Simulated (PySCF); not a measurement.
## Electronic structure of C₅H₁₀O₂Si in real space

The calculation's input:

```
{"job": {"kind": "nmr", "xc": "PBE0", "basis": "pcSseg-1"}, "charge": 0, "multiplicity": 1}
C     -2.307154     0.199499    -0.273945
C     -0.828995     0.042981    -0.615263
C     -0.268413    -1.257944    -0.025678
O      1.079350    -1.479531    -0.380482
C      2.031767    -0.789587     0.385090
C      1.985431     0.723439     0.264059
O      2.980266     1.395390     0.405959
Si     0.247492     1.500907    -0.013269
H     -2.701964     1.109797    -0.717032
H     -2.450407     0.255174     0.802855
H     -2.882783    -0.644515    -0.650948
H     -0.740054    -0.045121    -1.703305
H     -0.812933    -2.118923    -0.427112
H     -0.380432    -1.260906     1.069084
H      1.907135    -1.017123     1.459482
H      3.008487    -1.164080     0.066499
H      0.328374     2.603422    -0.967248
H     -0.203925     1.953439     1.309597
```

Command:

```sh
OMP_NUM_THREADS=1 python probes_run.py task.json out
```

Geometry: GFN2-xTB.

Method: PySCF 2.14.0, PBE0/pcSseg-1, SCF density, gas phase, non-relativistic.

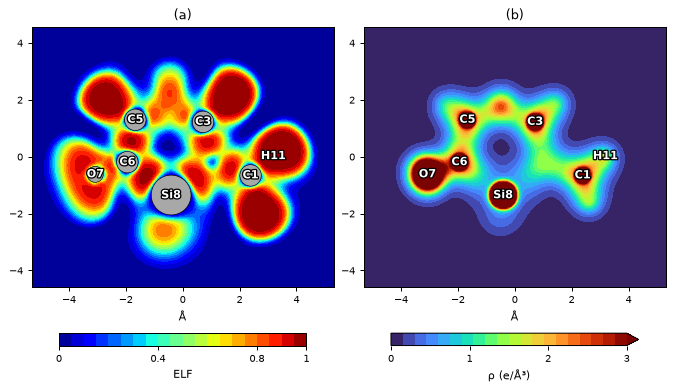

Figure 1. (a) ELF; (b) electron density on the plane of atoms O7, C6 and Si8. Grey discs cover the atomic cores in the ELF map.

> What do the fields say about this system?

- The section cuts through C, O, Si and H sites.
- C–O (1.21 Å): ρ at the midpoint is about 3.3 e/Å³; the ELF peaks at about 0.85 between the atoms (a multiple bond).
- C–C (1.52 Å): ρ at the midpoint is about 1.7 e/Å³; the ELF peaks at about 0.95 between the atoms; a shared electron pair.
- C–Si (1.92 Å): ρ at the midpoint is about 0.92 e/Å³; the ELF peaks at about 1 between the atoms; localised, covalent bonding.
- C–H (1.09 Å): the density is about 2 e/Å³ at the midpoint; the ELF climbs to about 1 towards the hydrogen, as it does in any bond to H (a covalent bond by its length).
- The ELF also peaks beside O7 and O4, away from the bonds: lone-pair regions.

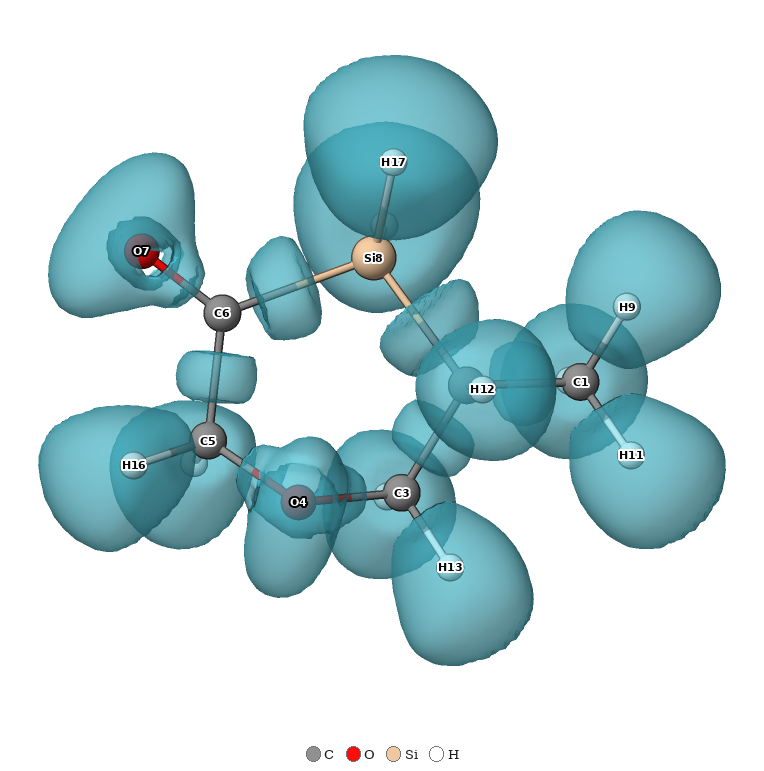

Figure 2. Isosurface of the ELF at 0.75 (cyan), seen at a tilt. Core shells and regions of very low density are left out.

> Describe the localisation domains.

At this value the surface marks out three regions between bonded C–C atoms (shared pairs), two regions between bonded C–Si atoms (shared pairs), ten regions around hydrogen nuclei and two regions on O in which the atom's valence shell and bonds are merged.

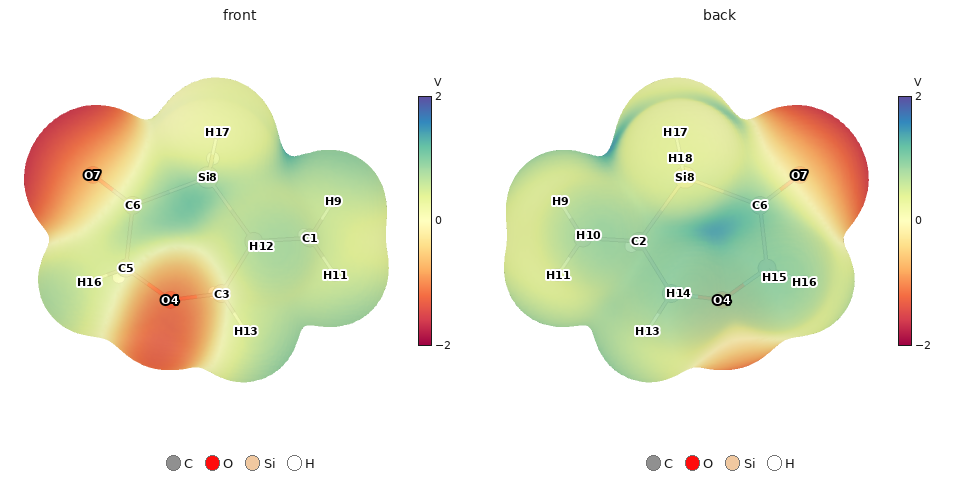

Figure 3. The molecular electrostatic potential painted on the density surface at 0.002 e/bohr³, seen from the front and from behind; red is negative and blue positive.

> Which sites attract a positive test charge, and which a negative one?

A positive charge is drawn to the negative regions and a negative charge to the positive ones. The most negative region (about −1.6 V) lies over O7, the most positive (about +1.3 V) over C5, Si8 and H14. O7 is a likely acceptor of a hydrogen bond.

Time and hardware: the PBE0/pcSseg-1 NMR shielding run behind this (18 atoms in its input) took 74 s on one thread of Arm Neoverse N1, with a peak memory of 0.85 GiB. The host was shared, so the time is rough.
